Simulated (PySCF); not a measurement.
Run report: C2H11NSi2, NMR shielding calculation

The run: NMR shielding calculation of C2H11NSi2, SMILES CCN[SiH2][SiH3]. Method and program: GIAO PBE0/pcSseg-1 NMR shielding, non-relativistic, gas phase (PySCF 2.14.0).

The geometry comes from this level: GFN2-xTB, MD frame at 425 fs, 300 K. It belongs to a series of runs on one base structure; here: MD frame at 425 fs, 300 K. Figures and captions count atoms from 1; the log counts them from 0 in places.

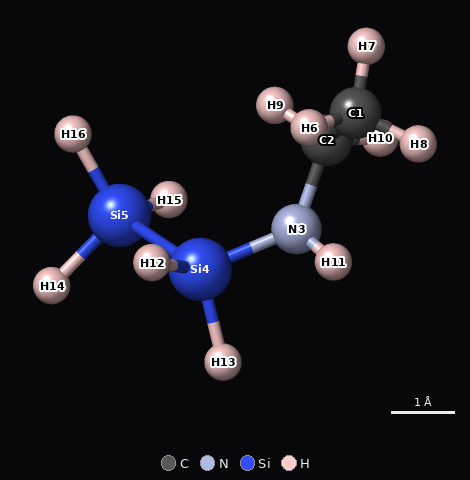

Figure 1. The input geometry (ball-and-stick view, seen at a tilt; atoms are numbered from 1 in the order of the input). Bond lengths as drawn: C–C 1.50 Å, C–H 1.08 to 1.14 Å, C–N 1.50 Å, H–N 0.98 Å, H–Si 1.44 to 1.58 Å, N–Si 1.67 Å and Si–Si 2.36 Å.

Summary:

| quantity | value |
| --- | --- |
| outcome | converged |
| total energy | −716.099051 hartree |
| HOMO | −6.85 eV |
| LUMO | −0.17 eV |
| dipole moment | 2.13 D |
| isotropic shielding, C | 138.5 to 164.0 ppm |
| isotropic shielding, N | 229.0 ppm |
| isotropic shielding, Si | 396.6 to 457.3 ppm |
| isotropic shielding, H | 25.8 to 33.1 ppm |
| hardware | 1 CPU thread, shared host |
| wall time | 40 s |
| peak memory | 0.79 GiB |

Input:
```
{"job": {"kind": "nmr", "xc": "PBE0", "basis": "pcSseg-1", "pop": false}, "charge": 0, "multiplicity": 1}
C     -3.266600     0.304700     0.254400
C     -2.134800     0.228800     1.236000
N     -1.268900    -0.986600     1.048000
Si     0.195500    -1.194100     0.265300
Si     1.803200     0.257900     1.209900
H     -2.914200     0.159900    -0.782400
H     -3.727800     1.278900     0.357300
H     -4.020400    -0.461200     0.604300
H     -1.371200     1.070100     1.309300
H     -2.570900     0.133400     2.218400
H     -1.856400    -1.737300     0.830800
H      0.226300    -1.085000    -1.257300
H      0.418500    -2.681100     0.578200
H      3.165400    -0.479700     0.899800
H      1.587100     0.471800     2.622400
H      1.926200     1.667000     0.658200
```

The first line tells a small driver script what to run in PySCF; the rest is the geometry in Å.

Launch command:
```bash
OMP_NUM_THREADS=1 python <driver script> task.json out
```

Output:
```
coarse grid: 13304 points
cycle   1  E = -716.0321333788  dE =  5.284e-02  |g| = 4.166e-01  |ddm| = 3.352e+00
cycle   2  E = -716.0032414484  dE =  2.889e-02  |g| = 5.524e-01  |ddm| = 9.467e-01
cycle   3  E = -716.0715081042  dE = -6.827e-02  |g| = 6.491e-02  |ddm| = 6.237e-01
cycle   4  E = -716.0723191587  dE = -8.111e-04  |g| = 2.287e-02  |ddm| = 6.947e-02
cycle   5  E = -716.0724404234  dE = -1.213e-04  |g| = 4.990e-03  |ddm| = 2.037e-02
cycle   6  E = -716.0724459713  dE = -5.548e-06  |g| = 9.103e-04  |ddm| = 4.755e-03
final grid: 116352 points
cycle   7  E = -716.0990390223  dE = -2.053e-05  |g| = 6.984e-03  |ddm| = 1.836e-02
cycle   8  E = -716.0990325009  dE =  6.521e-06  |g| = 8.669e-03  |ddm| = 1.378e-02
cycle   9  E = -716.0990509673  dE = -1.847e-05  |g| = 6.611e-04  |ddm| = 8.090e-03
cycle  10  E = -716.0990510476  dE = -8.026e-08  |g| = 2.448e-04  |ddm| = 7.429e-04
cycle  11  E = -716.0990510599  dE = -1.235e-08  |g| = 3.448e-05  |ddm| = 1.954e-04
cycle  12  E = -716.0990510602  dE = -2.401e-10  |g| = 1.162e-05  |ddm| = 4.820e-05
```

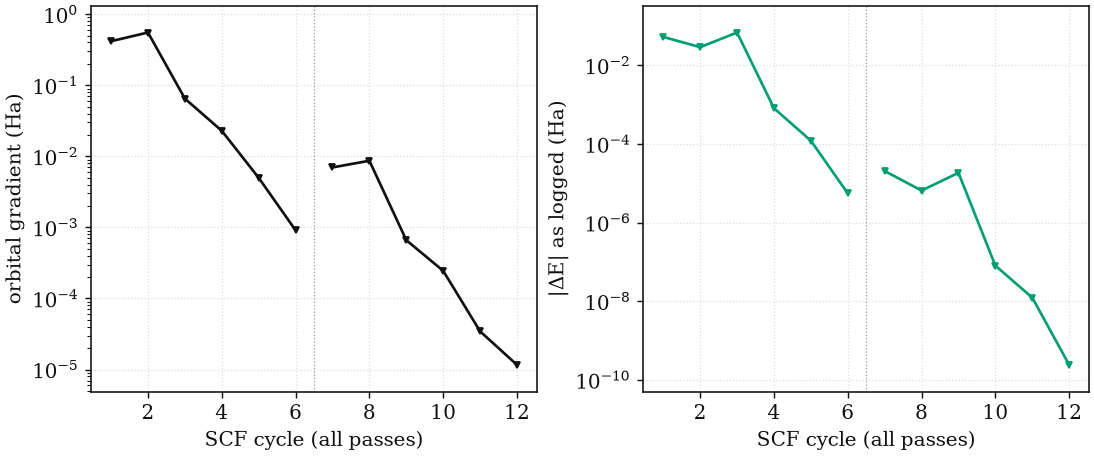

Figure 2. Convergence of the self-consistent field: orbital gradient and size of the energy change against the SCF cycle. The dotted line marks the change from a coarse to the final integration grid. The first 6 cycles use a coarse grid, the final grid takes over at cycle 7, and the field converges after 12 cycles in all.

```
converged SCF energy = -716.0990510602

GIAO shielding tensors (ppm)
atom      isotropic    diamagn.    paramagn.     s11        s22        s33       span
  0 C      164.045     247.979     -83.934    150.311    161.049    180.776     30.465
  1 C      138.477     244.918    -106.441    115.368    136.219    163.844     48.477
  2 N      228.981     322.366     -93.385    172.475    243.653    270.814     98.339
  3 Si     396.611     881.156    -484.545    336.626    367.334    485.872    149.245
  4 Si     457.332     880.203    -422.870    423.606    458.988    489.403     65.797
  5 H       29.961      29.953       0.007     26.057     29.123     34.702      8.645
  6 H       30.258      27.813       2.445     25.967     27.699     37.108     11.141
  7 H       29.300      26.878       2.422     25.386     27.504     35.010      9.624
  8 H       28.301      31.116      -2.814     22.911     29.550     32.443      9.532
  9 H       28.636      29.984      -1.348     23.290     28.549     34.069     10.779
 10 H       33.109      35.064      -1.955     23.444     33.542     42.340     18.896
 11 H       25.812      30.372      -4.559     21.835     24.656     30.946      9.111
 12 H       25.919      29.487      -3.568     22.387     24.501     30.871      8.483
 13 H       26.833      27.424      -0.591     23.887     24.611     32.001      8.115
 14 H       28.275      29.856      -1.581     24.976     26.379     33.471      8.495
 15 H       27.331      29.252      -1.921     24.499     25.487     32.007      7.507
```

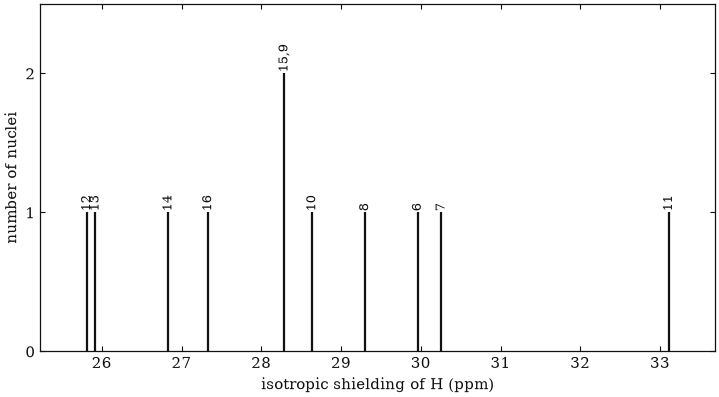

Figure 3. Isotropic shieldings of the hydrogen nuclei in this fixed geometry, labelled by atom number; shielding grows to the right, so chemical shift grows to the left. The least shielded is H12 (25.8 ppm), the most shielded H11 (33.1 ppm).

Hardware used: one thread of Intel Xeon at 2.5 GHz. The machine was shared with other jobs.
